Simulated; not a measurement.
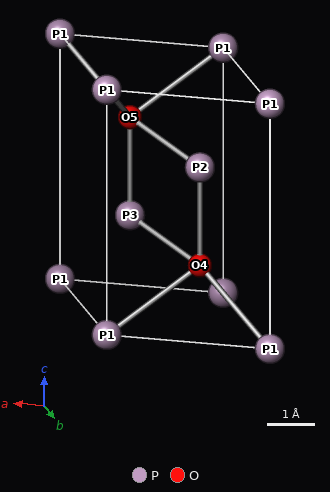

*The input geometry (ball-and-stick view of the cell of the calculation, seen at an oblique angle; atoms are numbered from 1 in the order of the input).*

Near neighbours in the crystal (not all of them lie inside the picture): P has 6 O at 2.52 Å; P has 4 O at 2.20 to 2.27 Å; O has 7 P at 2.20 to 2.52 Å.

# Single-point calculation, with input and output: P$_{3}$O$_{2}$

The run: single-point calculation of P$_{3}$O$_{2}$ (P-3m1, 5 atoms in the cell). Method and program: DFT PBE, scalar-relativistic, plane waves, PAW, spin-polarised.

The structure was built on a prototype by a generator; it need not be a known phase. It belongs to a series of runs on one base structure; here: anti-A-type sesquioxide type (P-3m1, No. 164). Figures and captions count atoms from 1; the log counts them from 0 in places.

## Output
```
Engine: dft, aarch64-unknown-linux-gnu
Pseudopotentials: kind: paw
Pseudopotential: P, paw, valence charge 5, recommended cutoff 420 eV (normal), P.paw
Pseudopotential: O, paw, valence charge 6, recommended cutoff 420 eV (normal), O.paw
Functional definition: PBE
  parameter kappa = 0.804
  parameter beta = 0.06672455060314922
  exchange = pbe_x(kappa = kappa, mu = beta*pi^2/3)
  correlation = pbe_c(beta = beta)
Crystal: 5 atoms, lattice volume = 65.305 Å³
Basis set: ecut = 420 eV, 1255 PW (Γ), exchange–correlation on 50×50×80 points (8 copies of the dense FFT grid, shifted against one another)
Bands: 20, of which v1, the nominal top of the filled ones, is band 14 counted from 1 (13 counted from 0)
Symmetry: 12 space group operations
Space group: P-3m1 (ITA 164), of the structure as read, at distance tolerance 4.0e-5 Å
Magnetic group: BNS 164.85 (UNI 1315), of the structure as read, at distance tolerance 4.0e-5 Å
k-points: 24 of 144
Non-local potential: P, projectors of the file, l = 0: 2, l = 1: 2, l = 2: 2
Non-local potential: O, projectors of the file, l = 0: 2, l = 1: 2, l = 2: 1
PAW form: soft (Blöchl's): semilocal exchange-correlation on the pseudo side does not see the compensation charge
PAW one-centre angular grid: P, 110 points (default); XC on 64 Gauss nodes
PAW one-centre angular grid: O, 110 points (default); XC on 64 Gauss nodes
Initial density: superposition of atomic densities (chi_scale 0.1, normalization cell, long waves kept (reshape's long-wave potential 0.07 eV rms))
Starting moments: Σ|m| = 2 μB on 2 of 5 sites
Initial wavefunctions: pseudopotential atomic-orbital guess
Functional: x = pbe(κ = 0.804, μ = 0.2195149727645171), c = pbe(β = 0.06672455060314922)
iter 1 solved again at ethr=2.80e-3 eV; its pass at ethr=3.10e-3 eV (dr2=7.57e-1 eV) is discarded
SCF iter   1: F=—  HF=-3391.496893 eV  |F-HF|=—  |Δ(HF+E_count)|=         —  Δρ=3.82e-2 (↑3.82e-2 ↓1.16e-2)  dr2=7.57e-1  dr2_m=2.73e-1  M=1.386 μB ∫|m|=1.396 μB  β_m=0.30  ethr=2.80e-3  ⟨swp⟩=1.0  Hψ=6684  notcnv=0
preconditioner: auto → Kerker (q_TF=auto, 2.355 Å⁻¹)  [metal: Δε(μ)=0.013 eV  Ē_g=9.701 eV  σ=0.100 eV  W_gap=0.07  n_scr=22 (ndim 8)  ℏωp=23.9 eV  f_vac=0.000  D(μ)=4.71/eV (n_scr^D=42)]
spin=Collinear: Kerker preconditioning applied to the charge; magnetization (m = ρ↑ − ρ↓) channel mixes plain (no charge-response kernel on spin).
SCF iter   2: F=—  HF=-3391.481808 eV  |F-HF|=—  |Δ(HF+E_count)|=   1.51e-2  Δρ=2.00e-2 (↑1.95e-2 ↓2.00e-2)  dr2=4.69e-2  dr2_m=2.19e-1  M=1.264 μB ∫|m|=1.275 μB  β_m=0.30  ethr=2.80e-3  ⟨swp⟩=2.8  Hψ=1558  notcnv=0  defer=1
SCF iter   3: F=—  HF=-3391.552629 eV  |F-HF|=—  |Δ(HF+E_count)|=   7.08e-2  Δρ=1.70e-2 (↑1.67e-2 ↓1.70e-2)  dr2=2.64e-2  dr2_m=1.63e-1  M=1.165 μB ∫|m|=1.176 μB  β_m=0.30  ethr=1.74e-4  ⟨swp⟩=1.4  Hψ=1217  notcnv=0  defer=1
SCF iter   4: F=—  HF=-3391.603744 eV  |F-HF|=—  |Δ(HF+E_count)|=   5.11e-2  Δρ=1.56e-2 (↑1.56e-2 ↓1.34e-2)  dr2=5.07e-3  dr2_m=1.25e-1  M=1.051 μB ∫|m|=1.062 μB  β_m=0.30  ethr=9.79e-5  ⟨swp⟩=2.6  Hψ=1648  notcnv=0  defer=2
SCF iter   5: F=—  HF=-3391.633364 eV  |F-HF|=—  |Δ(HF+E_count)|=   2.96e-2  Δρ=1.36e-2 (↑1.21e-2 ↓1.36e-2)  dr2=2.20e-3  dr2_m=9.91e-2  M=0.952 μB ∫|m|=0.963 μB  β_m=0.30  ethr=1.88e-5  ⟨swp⟩=1.5  Hψ=1289  notcnv=0  defer=2
SCF iter   6: F=—  HF=-3391.655468 eV  |F-HF|=—  |Δ(HF+E_count)|=   2.21e-2  Δρ=1.19e-2 (↑1.12e-2 ↓1.19e-2)  dr2=7.45e-4  dr2_m=7.94e-2  M=0.851 μB ∫|m|=0.862 μB  β_m=0.30  ethr=8.14e-6  ⟨swp⟩=2.2  Hψ=1513  notcnv=0  defer=2
SCF iter   7: F=—  HF=-3391.672395 eV  |F-HF|=—  |Δ(HF+E_count)|=   1.69e-2  Δρ=1.05e-2 (↑1.02e-2 ↓1.05e-2)  dr2=1.77e-4  dr2_m=6.40e-2  M=0.757 μB ∫|m|=0.769 μB  β_m=0.30  ethr=2.76e-6  ⟨swp⟩=2.0  Hψ=1586  notcnv=0  defer=2
SCF iter   8: F=—  HF=-3391.685712 eV  |F-HF|=—  |Δ(HF+E_count)|=   1.33e-2  Δρ=9.37e-3 (↑9.20e-3 ↓9.37e-3)  dr2=8.19e-5  dr2_m=5.16e-2  M=0.673 μB ∫|m|=0.684 μB  β_m=0.30  ethr=6.56e-7  ⟨swp⟩=2.4  Hψ=1655  notcnv=0  defer=3
Mixer restart at iter 8: flushing history
spin-set hold released at iteration 8 (site moments contracting): the magnetisation degrees of freedom join the quasi-Newton model from the next iteration; the mixer history was flushed
SCF iter   9: F=—  HF=-3391.696312 eV  |F-HF|=—  |Δ(HF+E_count)|=   1.06e-2  Δρ=8.33e-3 (↑8.26e-3 ↓8.33e-3)  dr2=9.35e-5  dr2_m=4.12e-2  M=0.599 μB ∫|m|=0.611 μB  β_m=0.26  ethr=3.03e-7  ⟨swp⟩=2.7  Hψ=1773  notcnv=0  defer=20
SCF iter  10: F=—  HF=-3391.722170 eV  |F-HF|=—  |Δ(HF+E_count)|=   2.59e-2  Δρ=4.69e-3 (↑4.49e-3 ↓4.69e-3)  dr2=1.22e-4  dr2_m=1.26e-2  M=0.383 μB ∫|m|=0.390 μB  β_m=0.63  ethr=3.03e-7  ⟨swp⟩=3.1  Hψ=2302  notcnv=0  defer=26
SCF iter  11: F=—  HF=-3391.733253 eV  |F-HF|=—  |Δ(HF+E_count)|=   1.11e-2  Δρ=1.34e-3 (↑1.34e-3 ↓1.10e-3)  dr2=4.44e-4  dr2_m=7.91e-4  M=0.140 μB ∫|m|=0.141 μB  β_m=0.81  ethr=3.03e-7  ⟨swp⟩=3.3  Hψ=2494  notcnv=0  defer=35
SCF iter  12: F=—  HF=-3391.733937 eV  |F-HF|=—  |Δ(HF+E_count)|=   6.85e-4  Δρ=9.82e-4 (↑7.79e-4 ↓9.82e-4)  dr2=5.29e-4  dr2_m=3.41e-4  M=0.123 μB ∫|m|=0.123 μB  β_m=0.91  ethr=3.03e-7  ⟨swp⟩=2.1  Hψ=1658  notcnv=0  defer=43
SCF iter  13: F=—  HF=-3391.734246 eV  |F-HF|=—  |Δ(HF+E_count)|=   3.09e-4  Δρ=1.00e-3 (↑1.00e-3 ↓6.27e-4)  dr2=1.20e-4  dr2_m=3.81e-4  M=0.088 μB ∫|m|=0.088 μB  β_m=0.81  ethr=3.03e-7  ⟨swp⟩=2.9  Hψ=1813  notcnv=0  defer=44
SCF iter  14: F=—  HF=-3391.734587 eV  |F-HF|=—  |Δ(HF+E_count)|=   3.41e-4  Δρ=2.01e-4 (↑2.01e-4 ↓1.99e-4)  dr2=5.08e-7  dr2_m=2.38e-5  M=0.048 μB ∫|m|=0.048 μB  β_m=0.90  ethr=3.03e-7  ⟨swp⟩=2.0  Hψ=1614  notcnv=0  defer=44
SCF iter  15: F=—  HF=-3391.734678 eV  |F-HF|=—  |Δ(HF+E_count)|=   9.08e-5  Δρ=6.42e-5 (↑5.70e-5 ↓6.42e-5)  dr2=9.32e-7  dr2_m=2.12e-6  M=0.000 μB ∫|m|=0.005 μB  β_m=0.95  ethr=1.88e-9  ⟨swp⟩=4.1  Hψ=2453  notcnv=0  defer=46
SCF iter  16: F=—  HF=-3391.734682 eV  |F-HF|=—  |Δ(HF+E_count)|=   3.74e-6  Δρ=2.80e-5 (↑2.80e-5 ↓1.75e-5)  dr2=4.38e-7  dr2_m=2.73e-7  M=0.002 μB ∫|m|=0.002 μB  β_m=0.98  ethr=1.88e-9  ⟨swp⟩=2.1  Hψ=1621  notcnv=0  defer=46
iter 17 did not close the SCF: its close was put off for a magnetic moment that had not settled (scf_convergence_deferred on its scf_iter line)
SCF iter  17: F=-3391.734682 eV  HF=-3391.734682 eV  |F-HF|=4.03e-8  |Δ(HF+E_count)|=   6.39e-7  Δρ=1.14e-5 (↑7.25e-6 ↓1.14e-5)  dr2=3.58e-8  dr2_m=5.07e-8  M=0.001 μB ∫|m|=0.001 μB  β_m=0.99  ethr=3.70e-10  ⟨swp⟩=8.3  Hψ=5028  notcnv=0
iter 18 did not close the SCF: its close was put off for a magnetic moment that had not settled (scf_convergence_deferred on its scf_iter line)
SCF iter  18: F=-3391.734683 eV  HF=-3391.734683 eV  |F-HF|=2.00e-9  |Δ(HF+E_count)|=   1.89e-7  Δρ=1.99e-6 (↑1.99e-6 ↓1.44e-6)  dr2=6.60e-10  dr2_m=1.59e-9  M=0.000 μB ∫|m|=0.000 μB  β_m=0.99  ethr=1.32e-10  ⟨swp⟩=2.8  Hψ=3390  notcnv=0
iter 19 did not close the SCF: its close was put off for a magnetic moment that had not settled (scf_convergence_deferred on its scf_iter line)
SCF iter  19: F=-3391.734683 eV  HF=-3391.734683 eV  |F-HF|=1.17e-10  |Δ(HF+E_count)|=   5.67e-9  Δρ=3.45e-7 (↑3.45e-7 ↓2.95e-7)  dr2=1.29e-11  dr2_m=5.86e-11  M=-0.000 μB ∫|m|=0.000 μB  β_m=1.00  ethr=2.44e-12  ⟨swp⟩=1.1  Hψ=3047  notcnv=0
SCF iter  20: F=-3391.734683 eV  HF=-3391.734683 eV  |F-HF|=1.36e-12  |Δ(HF+E_count)|=  2.27e-10  Δρ=1.19e-7 (↑9.31e-8 ↓1.19e-7)  dr2=9.91e-12  dr2_m=4.62e-12  M=-0.000 μB ∫|m|=0.000 μB  ethr=1.00e-12  ⟨swp⟩=1.0  Hψ=2628  notcnv=0
WARN: the starting moments were not kept: the SCF closed with an absolute magnetisation of 8.7e-6 μB, where they sum to 2 μB in size (2 sites). That is at most 0.1 of that sum. Measured as dr2_m measures the in/out step, that magnetisation stands 7.4e-12 eV from none, at or under the dr2_threshold of 1.0e-7 eV: it is no larger than a step whose dr2_m would equal this threshold. The system may hold no moment; this SCF shows only that its start led to no more than that. To try another start: raise the starting moments (crystal.atoms[].spin, magnetization.per_species, magnetization.initial_magnetization, or on a non-collinear deck that types none of these the spinor_matrix: blocks that start its atoms; where the total moment is fixed, keep their sum and leave initial_magnetization as it is; typed ones take the place of any that the run laid by itself, positive ones on a crystal's lanthanoids without a Hubbard term where scf.initial_density.shell_occupations: [] is typed) or, if the notice of its spin-set hold's release reads "site moments contracting" or "site moments show no strong build", lengthen the hold (scf.mixing.spin_hold: { on: { confirm: 4 } }). Each may lead to a state that holds a moment. A second SCF, from the converged charge density, with the starting moments and any scf.initial_density.shell_occupations laid on it anew, would have followed, and was not run: the deck does not ask for one (magnetization.retry_lost_moments is false, the default). To let it run, set magnetization.retry_lost_moments: true and run the deck again, where that key's refused combinations let it; where memory then withholds it, that run's warning says so.
SCF 1 converged in 20 iterations: F = -3391.734683 eV  dr2 = 9.91e-12
  greatest PAW one-centre occupation: 0.896 electrons in one spin orbital (limit 2), on the O atom at site 4 (counted from 0), in its partial waves of l = 0
```

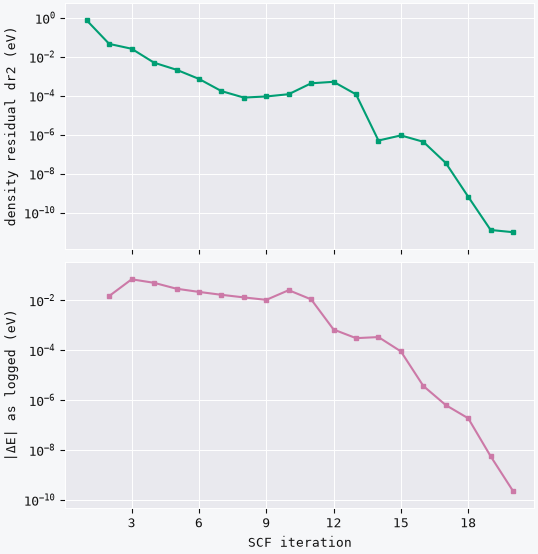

*Convergence of the self-consistent field: density residual dr2 and size of the energy change against the SCF iteration.*

The residual comes down, with one marked jump up, by a factor of about 4, at step 11.

```
SCF converged after 20 iterations
Magnetization: -0.0000 μB (13.5000 up, 13.5000 down)
Absolute magnetization: 0.0000 μB (∫|ρ↑−ρ↓|, with the PAW one-centre terms)
Spin contamination: 0.0000 ħ² per cell (⟨S²⟩ above its minimum at these occupations)
Per-site moments (μB) at R_I (Å): [(-6.935196991465657e-7, 1.0405017300409014), (-1.698626470993277e-7, 0.9056694888410004), (-1.6986264704664863e-7, 0.9056694888410004), (-8.791137466518945e-7, 0.9056694888410004), (-8.79113746557449e-7, 0.9056694888410004)]
Free energy (F): -3391.734683 eV
Harris-Foulkes:  -3391.734683 eV  (|F-HF|=1.36e-12)
Internal energy: -3391.713186 eV  (E = F + TS)
E sigma→0 (E₀):  -3391.723934 eV
Entropy (-TS):   -0.021497 eV (-4.299 meV/atom)
Fermi energy:    8.899611 eV
--- Per-component energies (eV) ---
  E_band       = 33.842887
  E_kinetic    = 546.653439
  E_local      = -825.269927  (includes V_loc(G=0)·N_el)
  E_nonlocal   = 198.206010
  E_hartree    = 283.800127
  E_xc         = -325.800892
  E_vxc        = -362.885022  (∫ρ·V_xc dr)
  E_paw        = -2020.844011  (= ΣΔE_a)
  E_vpaw       = -90.466479  (= ΣTr[D̂ρ^β])
  E_aug_tail   = 0.004524  (compensation charges beyond the density's cutoff)
  E_ewald      = -1248.462455
  E_smearing   = -0.021497  (= −TS)
  E_closure    = 0.000000  (closes the sum)
  Σ components = -3391.734683   (vs F -3391.734683, Δ=0.00e0)
--- Forces (eV/Å), atoms counted from 1 ---
  atom   1  P      0.00000000     0.00000000     0.00000000
  atom   2  P     -0.00000000    -0.00000000     0.78215104
  atom   3  P      0.00000000     0.00000000    -0.78215104
  atom   4  O     -0.00000000     0.00000000    -1.62951119
  atom   5  O      0.00000000    -0.00000000     1.62951119
  max |Σ_I F_I| component: 2.22e-16 eV/Å
--- Stress (GPa, compression-positive) ---
        5.864872       0.000000       0.000000
       -0.000000       5.864872       0.000000
        0.000000       0.000000       4.383737
  P = ⅓ Tr σ = 5.3712 GPa (53.712 kbar)
--- Band table (eV; the first three rows and the last of 48) ---
  k-point 0 ↑: bands = ["-11.4156", "-10.4822", "-2.6274", "-1.4572", "1.0082", "3.1405", "3.1405", "3.9789", "3.9789", "4.5398", "6.5066", "8.1248", "8.1248", "8.7605", "9.3513", "9.3513", "9.4530", "11.7208", "11.7208", "13.1742"]
  k-point 1 ↑: bands = ["-11.3119", "-10.6198", "-2.5123", "-1.6069", "1.4760", "3.1912", "3.1912", "3.9434", "3.9434", "4.4101", "5.6589", "7.9094", "7.9094", "8.6630", "9.5335", "9.5335", "10.1467", "11.5877", "11.5877", "12.6909"]
  k-point 2 ↑: bands = ["-11.1362", "-10.8289", "-2.3541", "-1.7950", "2.2445", "3.2492", "3.2492", "3.7236", "3.8998", "3.8998", "5.2471", "7.7471", "7.7471", "8.5511", "9.6308", "9.6308", "10.9063", "11.5333", "11.5333", "12.0046"]
  k-point 23 ↓: bands = ["-10.3578", "-10.3578", "-2.5293", "-2.5293", "-1.6731", "0.6448", "3.3544", "3.3544", "4.6539", "5.4160", "5.4160", "8.0260", "8.0260", "8.5376", "9.2830", "10.8922", "10.8922", "11.5942", "11.5942", "12.7436"]
--- Löwdin populations: 5 sites ---
  site symbol       q [e]    m [muB]
     0      P      4.6391    -0.0000
     1      P      4.4785    -0.0000
     2      P      4.4785    -0.0000
     3      O      6.5304    -0.0000
     4      O      6.5304    -0.0000
  spilling = 0.012706 (of n_electrons = 27.000000)
```

## File populations.tsv
```
# site	symbol	l	j	q_up	q_dn
# orbitals = lowdin
# n_electrons = 27.000000
# spilling = 0.012706
0	P	0_3S	-	0.957923	0.957923
0	P	1_3P	-	1.361639	1.361640
1	P	0_3S	-	0.940358	0.940358
1	P	1_3P	-	1.298884	1.298884
2	P	0_3S	-	0.940358	0.940358
2	P	1_3P	-	1.298884	1.298884
3	O	0_2S	-	0.974332	0.974332
3	O	1_2P	-	2.290880	2.290881
4	O	0_2S	-	0.974332	0.974332
4	O	1_2P	-	2.290880	2.290881
```

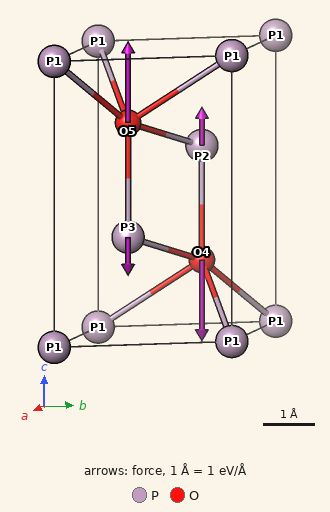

*Forces on the atoms as pink arrows (ball-and-stick view of the cell of the calculation, seen slightly off an axis; atoms are numbered from 1 in the order of the input).*

The largest act on O4, O5 (1.63 eV/Å); P2, P3 (0.78 eV/Å). The geometry is not a stationary point of this energy.

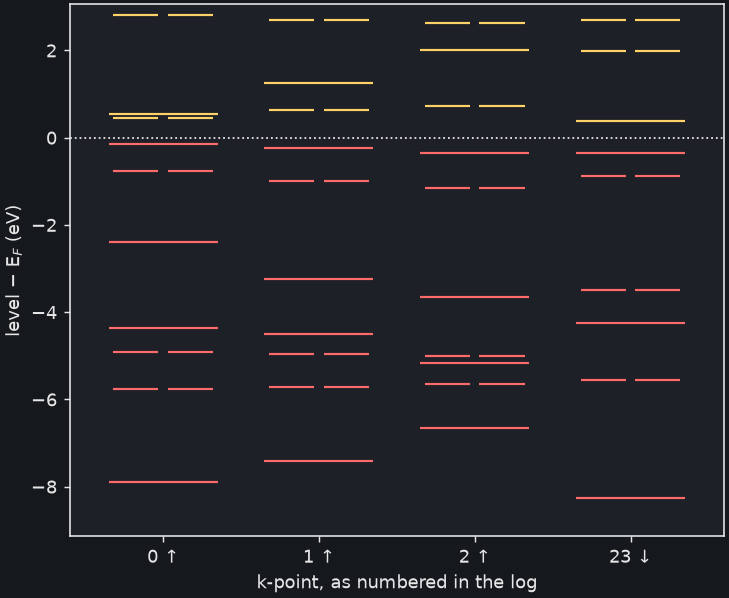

*Kohn–Sham levels near the Fermi level (dotted) at the few k-points that the log prints; levels within 0.02 eV of each other stand side by side.*

The system is metallic on the full mesh.

This output came from the following input.

## Input file
```yaml
crystal:
  lattice:
    - [3.6460123318, 0.0, 0.0]
    - [-1.8230061659, 3.1575393018, 0.0]
    - [0.0, 0.0, 5.6726029426]
  atoms:
    - { symbol: P, position: [0.0, 0.0, 0.0] }
    - { symbol: P, position: [0.3333333333, 0.6666666667, 0.645] }
    - { symbol: P, position: [0.6666666667, 0.3333333333, 0.355] }
    - { symbol: O, position: [0.3333333333, 0.6666666667, 0.245], spin: 1.0 }
    - { symbol: O, position: [0.6666666667, 0.3333333333, 0.755], spin: 1.0 }
basis:
  ecutwfc: 420
kpoints:
  mp_grid: { grid: [6, 6, 4] }
hamiltonian:
  xc: pbe
scf:
  occupations: { method: gaussian, width: 0.1 }
  lower_state_search: "off"
output:
  forces: true
  stress: true
  eigenvalues: true
  populations: true
magnetization:
  spin_polarized: true
```

Launch command:
```bash
dft run input.yaml --threads 1 --pin off --max-ram 2560MiB --backend cpu --events-out ev --progress --plain --runs-dir out
```

## Summary

```csv
quantity,value
outcome,converged
space group (tolerance 0.01 Å),P-3m1 (164)
electrons treated,27
free energy,−3391.7347 eV
Fermi energy,8.900 eV
gap on the k-point mesh,none (metallic)
net moment of the cell,0.00 μB
integrated absolute moment,0.00 μB
pressure,5.37 GPa
largest force (length of the vector),1.630 eV/Å
hardware,"1 thread of Arm Neoverse V2, 24 GiB of memory available, shared host"
wall time,6.9 s
peak memory,0.33 GiB
```

## Remarks

The program warns: some starting moments were not kept. The cell is under a pressure of 5.4 GPa at this level, so it is not at its equilibrium volume.
